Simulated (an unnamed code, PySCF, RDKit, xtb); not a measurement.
# C4H9NOS: which of the isomers drawn lies lowest?

Which of a sample of isomers of C4H9NOS is the most stable in the gas at 298.15 K, and what are its properties? The sample is small against all isomers, and the most stable one of this formula need not be in it.

The funnel: GFN2-xTB relaxations, single points with a density functional, relaxations at B3LYP/def2-SVP, harmonic vibrations (at GFN2-xTB), and a last energy at a higher level. All values are calculated.

## (1) Candidates

Isomers were taken from a list of plausible structures; this is a sample, not all of them. That gives 12 candidates.

```csv
label,SMILES,spin
c056,N[C@@H]1CC[S@@](=O)C1,singlet
c102,CC(=N)C[S@](C)=O,singlet
c245,C[C@@H](C=N)[S@](C)=O,singlet
c272,CC[S@](=O)CC=N,singlet
c322,CS[C@H](C)C(N)=O,singlet
c638,C[C@H](S)CC(N)=O,singlet
c749,C=NCOCCS,singlet
c778,NC(=O)CCCS,singlet
c788,CN(C)C(=S)CO,singlet
c949,C=N[C@H](CS)OC,singlet
c957,CN(C)C(=O)CS,singlet
c959,CSCCC(N)=O,singlet
```

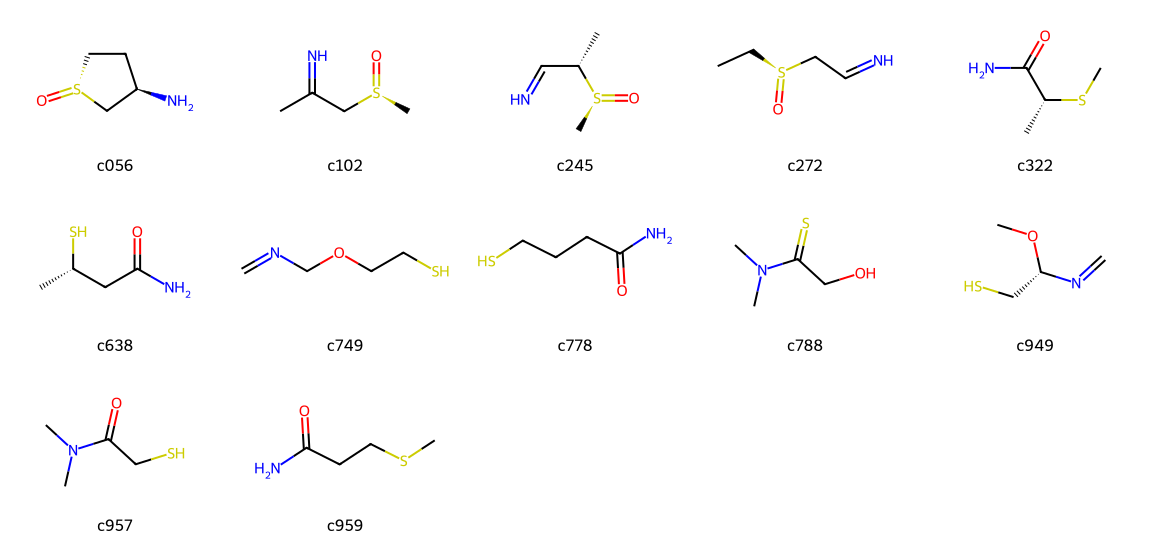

Structural formulas of the candidates.

Candidates are built by distance geometry, with a force field where one applies, in up to four conformers (letters a to d).

## (2) Cheap relaxation of all starts

All 45 starts are relaxed the same way. One of them, c056a (taken from a list of plausible isomers, embedded by distance geometry and MMFF94), in full:

start.xyz reads:

```xyz
16
c056a
C     -0.009283     0.520582     0.589854
C      0.745901    -0.799384     0.382364
C      0.152156    -1.798797     1.349532
C     -1.531536     0.103105     0.557026
N      0.328225     1.495235    -0.382185
O     -2.019608    -1.151439     2.867748
S     -1.716312    -1.470691     1.425452
H     -0.170605     2.380240    -0.163282
H      0.135543     1.224335    -1.332769
H      0.216866     0.868998     1.606020
H      1.818484    -0.681040     0.526837
H      0.563576    -1.169243    -0.670090
H      0.308648    -2.833355     1.081436
H      0.505985    -1.632403     2.342968
H     -1.834437    -0.052296    -0.507574
H     -2.125037     0.879353     1.022917
```

Started as:

```
$ xtb start.xyz --gfn 2 --opt
```

What it wrote, shortened:

```text
* xtb version 6.7.1
[...]
          :  # basis functions                  43          :
[...]
          :  # electrons                        42          :
[...]
          :  Hamiltonian                  GFN2-xTB          :
[...]
          :  net charge                          0          :
          :  unpaired electrons                  0          :
[...]
   *** convergence criteria satisfied after 12 iterations ***
[...]
   *** GEOMETRY OPTIMIZATION CONVERGED AFTER 11 ITERATIONS ***
[...]
   *** convergence criteria satisfied after 3 iterations ***
[...]
         ::                     SUMMARY                     ::
         :::::::::::::::::::::::::::::::::::::::::::::::::::::
         :: total energy             -23.366745895539 Eh    ::
         :: gradient norm              0.000387399265 Eh/a0 ::
         :: HOMO-LUMO gap              4.627339705510 eV    ::
         ::.................................................::
         :: SCC energy               -23.602831998228 Eh    ::
         :: -> isotropic ES            0.049265423116 Eh    ::
         :: -> anisotropic ES          0.003471986497 Eh    ::
         :: -> anisotropic XC          0.011866588425 Eh    ::
         :: -> dispersion             -0.011959371212 Eh    ::
         :: repulsion energy           0.236086102689 Eh    ::
         :: add. restraining           0.000000000000 Eh    ::
         :: total charge              -0.000000000000 e     ::
         :::::::::::::::::::::::::::::::::::::::::::::::::::::
[...]
        21        2.0000           -0.3756888             -10.2230 (HOMO)
        22                         -0.2056372              -5.5957 (LUMO)
[...]
          | TOTAL ENERGY              -23.366745895539 Eh   |
          | GRADIENT NORM               0.000387399265 Eh/α |
          | HOMO-LUMO GAP               4.627339705510 eV   |
           -------------------------------------------------
[...]
```

## (3) What the search left

45 of the 45 relaxations converged. 45 distinct structures remain, the lowest 22 here:

```csv
label,start,SMILES after,spin,energy (kcal/mol)
c957c,drawn,CN(C)C(=O)CS,singlet,0.0
c957b,drawn,CN(C)C(=O)CS,singlet,0.2
c957a,drawn,CN(C)C(=O)CS,singlet,0.4
c638c,drawn,C[C@H](S)CC(N)=O,singlet,1.2
c638a,drawn,C[C@H](S)CC(N)=O,singlet,2.6
c638d,drawn,C[C@H](S)CC(N)=O,singlet,2.7
c957d,drawn,CN(C)C(=O)CS,singlet,2.7
c778a,drawn,NC(=O)CCCS,singlet,3.1
c638b,drawn,C[C@H](S)CC(N)=O,singlet,3.1
c778d,drawn,NC(=O)CCCS,singlet,3.5
c778c,drawn,NC(=O)CCCS,singlet,3.6
c778b,drawn,NC(=O)CCCS,singlet,4.4
c322a,drawn,CS[C@H](C)C(N)=O,singlet,4.8
c322b,drawn,CS[C@H](C)C(N)=O,singlet,5.4
c959c,drawn,CSCCC(N)=O,singlet,6.7
c322d,drawn,CS[C@H](C)C(N)=O,singlet,6.8
c959b,drawn,CSCCC(N)=O,singlet,7.2
c322c,drawn,CS[C@H](C)C(N)=O,singlet,7.2
c959a,drawn,CSCCC(N)=O,singlet,7.8
c959d,drawn,CSCCC(N)=O,singlet,8.7
c788b,drawn,CN(C)C(=S)CO,singlet,9.3
c788a,drawn,CN(C)C(=S)CO,singlet,9.7
```

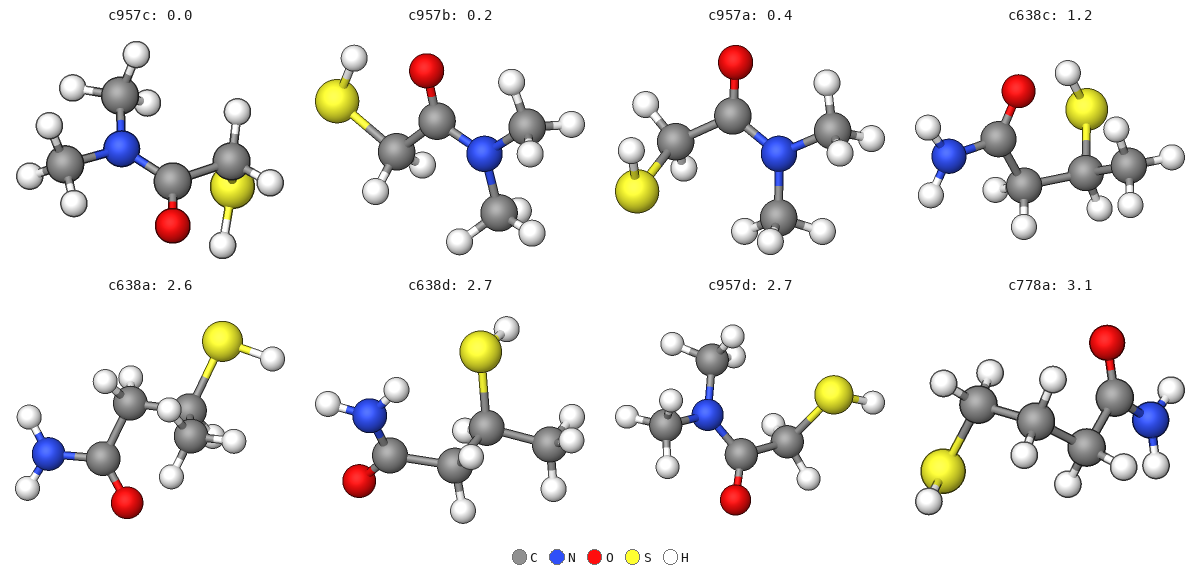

The 8 lowest minima that did not fall apart, with their GFN2-xTB energies in kcal/mol.

## (4) Second filter: single points

A choice of the minima (the low ones first, few conformers of a pattern, up to a cap) and the lowest that fell apart get a single point at r2SCAN-D4/def2-SVP on the tight-binding geometry, and one at HF/STO-3G for comparison. The lowest singlets are also tried as triplets at the same geometry (label ending in t). Within 30 kcal/mol but not screened, among others: c957a, c638d, c957d, c638b, c778c, c778b, c322d, c322c, c959a, c959d and 1 more. The first, c957c:

input.yaml reads:

```yaml
basis:
  gaussian:
    orbitals: def2-SVP
crystal:
  periodic: [false, false, false]
  atoms:
    - {symbol: C, position_ang: [-0.695863, 1.107144, 0.182675]}
    - {symbol: C, position_ang: [0.761135, -0.408179, 1.451983]}
    - {symbol: C, position_ang: [-1.243257, 0.614219, 2.474995]}
    - {symbol: C, position_ang: [-0.884087, -0.094534, 3.769656]}
    - {symbol: N, position_ang: [-0.431452, 0.405538, 1.418693]}
    - {symbol: O, position_ang: [-2.237414, 1.314787, 2.417620]}
    - {symbol: S, position_ang: [-1.356247, -1.860544, 3.689040]}
    - {symbol: H, position_ang: [-1.591367, 1.709782, 0.320362]}
    - {symbol: H, position_ang: [0.144191, 1.757412, -0.071440]}
    - {symbol: H, position_ang: [-0.858787, 0.396270, -0.629812]}
    - {symbol: H, position_ang: [1.027829, -0.672472, 0.430090]}
    - {symbol: H, position_ang: [1.602308, 0.131884, 1.898812]}
    - {symbol: H, position_ang: [0.592204, -1.330343, 2.006112]}
    - {symbol: H, position_ang: [-1.441791, 0.365527, 4.585004]}
    - {symbol: H, position_ang: [0.181464, -0.071353, 3.987213]}
    - {symbol: H, position_ang: [-2.630478, -1.640972, 3.377203]}
hamiltonian:
  xc: r2scan
  dispersion: d4
scf:
  lower_state_search: off
```

Started as:

```
$ dft run input.yaml --threads 4 --pin off --max-ram 7830MiB --events-out events.jsonl --progress --plain --runs-dir runs
```

What it wrote, shortened:

```text
Warning: RAYON_NUM_THREADS=4 ignored (pool sized by the plan → 4); use --threads N
Functional definition: r2SCAN
  name "r2SCAN"
[...]
1674 factors; their error is unknown
[...]
mean field -18653.01086172 eV, -685.4855057033 hartree, gradient 9.3e-6 eV, S^2 0.000000; 0 other end points of the search recorded, 0 dependent functions left out
reference -18653.01087208 eV, -685.4855060842 hartree; 32, 32 occupied and 115, 115 virtual orbitals, 1674 factors
Total energy: -18653.11804941 eV, -685.4894447784 hartree
Checks for a lower state left out: stability, starts, cluster_reference, orbital_swaps, neighbouring_geometries, increment
```

It took 2 s on 4 threads of Arm Neoverse V1, shared host; peak memory 0.2 GiB.

Relative energies in kcal/mol, each column from its lowest structure that stays in one piece:

```csv
label,SMILES,spin,GFN2-xTB,HF/STO-3G,r2SCAN-D4/def2-SVP
c638c,C[C@H](S)CC(N)=O,singlet,1.2,4.4,0.0
c638a,C[C@H](S)CC(N)=O,singlet,2.6,4.1,0.7
c778a,NC(=O)CCCS,singlet,3.1,3.5,0.8
c778d,NC(=O)CCCS,singlet,3.5,3.2,2.0
c322a,CS[C@H](C)C(N)=O,singlet,4.8,1.2,2.2
c322b,CS[C@H](C)C(N)=O,singlet,5.4,0.4,2.6
c959c,CSCCC(N)=O,singlet,6.7,0.0,4.2
c959b,CSCCC(N)=O,singlet,7.2,1.7,4.3
c957c,CN(C)C(=O)CS,singlet,0.0,7.0,13.4
c957b,CN(C)C(=O)CS,singlet,0.2,7.2,13.9
c788b,CN(C)C(=S)CO,singlet,9.3,24.6,23.9
c788a,CN(C)C(=S)CO,singlet,9.7,28.0,27.0
c056b,N[C@@H]1CC[S@@](=O)C1,singlet,19.2,86.6,50.1
c056a,N[C@@H]1CC[S@@](=O)C1,singlet,18.5,87.6,51.7
c638ct,C[C@H](S)CC(N)=O,triplet,–,–,120.3
c778at,NC(=O)CCCS,triplet,–,–,123.7
```

Measured from c638c, GFN2-xTB misplaces c056a by 34 kcal/mol against r2SCAN-D4/def2-SVP, so minima dropped on its energies alone could hide the lowest isomer.

## (5) Third filter: density-functional geometries

5 candidates are relaxed at B3LYP/def2-SVP (chosen among the lowest in one piece, one conformer a pattern). The first, c638c:

input.yaml reads:

```yaml
crystal:
  periodic: [false, false, false]
  atoms:
    - {symbol: C, position_ang: [0.018370, 1.340499, 0.623933]}
    - {symbol: C, position_ang: [0.011189, -0.164495, 0.836669]}
    - {symbol: C, position_ang: [-0.063579, -0.557426, 2.312311]}
    - {symbol: C, position_ang: [-1.289150, -0.035119, 3.047937]}
    - {symbol: "N", position_ang: [-1.205542, -0.177236, 4.389660]}
    - {symbol: O, position_ang: [-2.263894, 0.454691, 2.520978]}
    - {symbol: S, position_ang: [-1.348800, -0.950936, -0.114995]}
    - {symbol: H, position_ang: [-0.893209, 1.782443, 1.018913]}
    - {symbol: H, position_ang: [0.082085, 1.566517, -0.437727]}
    - {symbol: H, position_ang: [0.874498, 1.786349, 1.128140]}
    - {symbol: H, position_ang: [0.914490, -0.605851, 0.404538]}
    - {symbol: H, position_ang: [-2.313488, -0.338571, 0.560715]}
    - {symbol: H, position_ang: [0.830775, -0.191467, 2.824188]}
    - {symbol: H, position_ang: [-0.076220, -1.648342, 2.391780]}
    - {symbol: H, position_ang: [-1.988429, 0.107574, 4.954845]}
    - {symbol: H, position_ang: [-0.421050, -0.614224, 4.839207]}
basis:
  gaussian: {orbitals: def2-SVP}
hamiltonian: {xc: {name: B3LYP}}
scf: {lower_state_search: "off"}
relax: {f_tol: 0.006}
```

Started as:

```
$ dft run input.yaml --threads 4 --pin off --max-ram 7830MiB --events-out events.jsonl --progress --plain --runs-dir runs
```

What it wrote, shortened:

```text
Warning: RAYON_NUM_THREADS=4 ignored (pool sized by the plan → 4); use --threads N
[...]
Functional definition: B3LYP
  name "B3LYP"
[...]
1639 factors; integrals over basis functions are off by at most 4.7e-4 eV
[...]
mean field -18659.16877253 eV, -685.7118047517 hartree, gradient 4.1e-6 eV, S^2 0.000000; 0 other end points of the search recorded, 0 dependent functions left out
[...]
Atom 12 at     0.848391    -0.016921     2.820974 Å, force    -0.000232    -0.000027    -0.000429 eV/Å
Atom 13 at     0.044587    -1.557376     2.489339 Å, force    -0.000519     0.002626    -0.000357 eV/Å
Atom 14 at    -2.054822    -0.046182     5.012831 Å, force     0.000899    -0.000215     0.000589 eV/Å
Atom 15 at    -0.526431    -0.872983     4.861771 Å, force    -0.002329     0.002030    -0.001767 eV/Å
Dipole moment:     0.478113    -0.158400     0.759015 e Å
Checks for a lower state left out: stability, starts, cluster_reference, orbital_swaps, neighbouring_geometries, increment
```

It took 50 s on 4 threads of Arm Neoverse V1, shared host; peak memory 0.4 GiB.

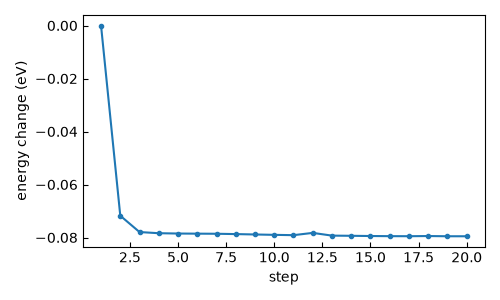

Energy along the run, all evaluated steps.

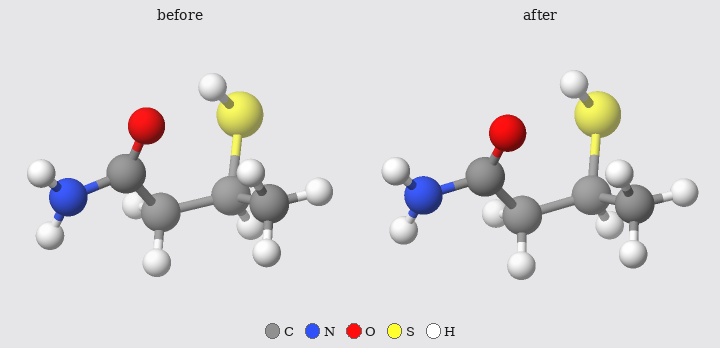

Before and after, at one scale.

After the run. Bond lengths: C1–C2 1.531 Å, C2–C3 1.535 Å, C3–C4 1.531 Å, C4–N5 1.364 Å, C4–O6 1.220 Å, C2–S7 1.851 Å, C1–H8 1.099 Å, C1–H9 1.100 Å, C1–H10 1.105 Å, C2–H11 1.102 Å, S7–H12 1.353 Å, C3–H13 1.107 Å, C3–H14 1.103 Å, N5–H15 1.013 Å, N5–H16 1.011 Å. Some angles: C1–C2–C3 113.9°, C1–C2–S7 112.7°, C3–C2–S7 112.5°, C2–C3–C4 116.1°, C3–C4–N5 114.2°, C3–C4–O6 124.1°, N5–C4–O6 121.7°, C1–C2–H11 108.4°, C3–C2–H11 106.5°, S7–C2–H11 101.9°.

## (6) The relaxed candidates

```csv
label,spin,r2SCAN-D4/def2-SVP (kcal/mol),"B3LYP/def2-SVP, relaxed (kcal/mol)",time
c778a,singlet,0.8,0.0,32 s
c638c,singlet,0.0,0.3,50 s
c322a,singlet,2.2,1.7,88 s
c959c,singlet,4.2,3.0,44 s
c957c,singlet,13.4,12.0,37 s
```

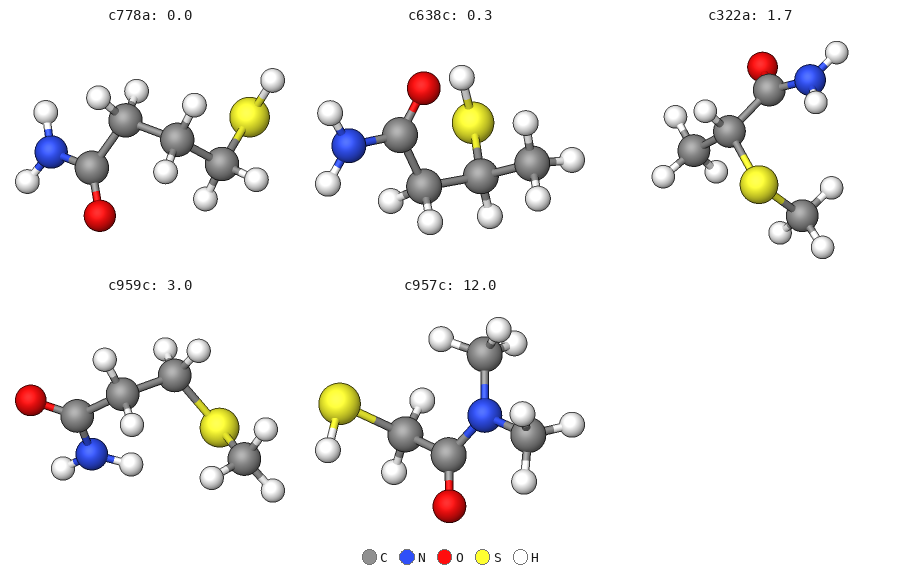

The relaxed structures, with energies at B3LYP/def2-SVP in kcal/mol.

## (7) Are they minima? Harmonic frequencies

The lowest few in one piece go on as finalists (c957c drops out). In this search the thermal terms come from GFN2-xTB at its own nearest minimum. The first, c778a:

start.xyz reads:

```xyz
16
c778a
C     -1.033394     0.954166     0.698287
C      0.149705     0.491518     1.551050
C     -0.156054     0.488213     3.047937
C     -1.162328    -0.574738     3.497296
N     -0.889492     0.742764    -0.642338
O     -2.021135     1.491136     1.169556
S     -0.675689    -2.320406     3.172465
H     -1.639730     1.031140    -1.259181
H     -0.094063     0.255450    -1.031832
H      0.993145     1.172974     1.340533
H      0.469065    -0.513072     1.224881
H     -0.568642     1.472228     3.325818
H      0.786427     0.362530     3.607915
H     -2.111821    -0.445919     2.956795
H     -1.385126    -0.465111     4.569129
H      0.398747    -2.344278     3.996869
```

Started as:

```
$ xtb start.xyz --gfn 2 --ohess tight
```

What it wrote, shortened:

```text
[...]
         ::                     SUMMARY                     ::
         :::::::::::::::::::::::::::::::::::::::::::::::::::::
         :: total energy             -23.391374972764 Eh    ::
         :: gradient norm              0.000176370836 Eh/a0 ::
         :: HOMO-LUMO gap              4.420616549216 eV    ::
         ::.................................................::
         :: SCC energy               -23.648664233131 Eh    ::
         :: -> isotropic ES            0.045716054233 Eh    ::
         :: -> anisotropic ES          0.002434944279 Eh    ::
         :: -> anisotropic XC          0.009630199192 Eh    ::
         :: -> dispersion             -0.010924002384 Eh    ::
         :: repulsion energy           0.257289260367 Eh    ::
         :: add. restraining           0.000000000000 Eh    ::
         :: total charge              -0.000000000000 e     ::
         :::::::::::::::::::::::::::::::::::::::::::::::::::::
[...]
          | TOTAL ENERGY              -23.391374972764 Eh   |
          | TOTAL ENTHALPY            -23.254882527703 Eh   |
          | TOTAL FREE ENERGY         -23.298841142846 Eh   |
          | GRADIENT NORM               0.000176366597 Eh/α |
[...]
```

## (8) Thermal terms of the finalists

As xtb prints them, at 298.15 K, with its own treatment of low modes:

```csv
label,SMILES,spin,lowest mode (cm⁻¹),zero-point (kcal/mol),G − E (kcal/mol)
c778a,NC(=O)CCCS,singlet,26,79.4,58.1
c638c,C[C@H](S)CC(N)=O,singlet,29,79.5,58.7
c322a,CS[C@H](C)C(N)=O,singlet,41,80.3,58.9
c959c,CSCCC(N)=O,singlet,40,80.4,59.0
```

## (9) Energies at the top level

Single points at CCSD(T)/def2-SVP + MP2/def2-TZVPP - MP2/def2-SVP on the refined geometries decide the order.

c778a, CCSD(T)/def2-SVP:

input.yaml reads:

```yaml
crystal:
  periodic: [false, false, false]
  atoms:
    - symbol: C
      position_ang: [-1.033394, 0.954166, 0.698287]
    - symbol: C
      position_ang: [0.149705, 0.491518, 1.551050]
    - symbol: C
      position_ang: [-0.156054, 0.488213, 3.047937]
    - symbol: C
      position_ang: [-1.162328, -0.574738, 3.497296]
    - symbol: "N"
      position_ang: [-0.889492, 0.742764, -0.642338]
    - symbol: O
      position_ang: [-2.021135, 1.491136, 1.169556]
    - symbol: S
      position_ang: [-0.675689, -2.320406, 3.172465]
    - symbol: H
      position_ang: [-1.639730, 1.031140, -1.259181]
    - symbol: H
      position_ang: [-0.094063, 0.255450, -1.031832]
    - symbol: H
      position_ang: [0.993145, 1.172974, 1.340533]
    - symbol: H
      position_ang: [0.469065, -0.513072, 1.224881]
    - symbol: H
      position_ang: [-0.568642, 1.472228, 3.325818]
    - symbol: H
      position_ang: [0.786427, 0.362530, 3.607915]
    - symbol: H
      position_ang: [-2.111821, -0.445919, 2.956795]
    - symbol: H
      position_ang: [-1.385126, -0.465111, 4.569129]
    - symbol: H
      position_ang: [0.398747, -2.344278, 3.996869]
basis:
  gaussian: {orbitals: def2-SVP}
correlation: {method: ccsd_t, frozen_orbitals: {S: 5, H: 0, "N": 1, C: 1, O: 1}}
```

Started as:

```
$ dft run input.yaml --threads 4 --pin off --max-ram 7830MiB --events-out events.jsonl --progress --plain --runs-dir runs
```

What it wrote, shortened:

```text
Warning: RAYON_NUM_THREADS=4 ignored (pool sized by the plan → 4); use --threads N
Functional definition: HF
  name "HF"
[...]
1487 factors; integrals over basis functions are off by at most 1.2e-3 eV
[...]
mean field -18591.88245448 eV, -683.2390781716 hartree, gradient 6.4e-6 eV, S^2 0.000000; 0 other end points of the search recorded, 0 dependent functions left out
11 core orbitals not correlated: weight in the atoms' cores, before any rotation towards them, 1.000 or more for the frozen orbitals, at most 0.000 for the correlated occupied ones
reference -18591.88245448 eV, -683.2390781716 hartree; 21, 21 occupied and 115, 115 virtual orbitals, 1487 factors
second order -28.22613418 eV of doubles, -0.00000000 eV of singles
cycle   1  -29.11664002 eV  change   -8.9e-1 eV  update   1.3e-1
[...]
cycle   9  -30.04868508 eV  change   -1.3e-5 eV  update   2.8e-5
perturbative correction -0.96290094 eV, -0.0353859568 hartree
Total energy: -18622.89404050 eV, -684.3787329376 hartree
```

Wall time 33 s (4 threads of Arm Neoverse V1, shared host); peak memory 1.3 GiB.

[end of part 1 of 2]
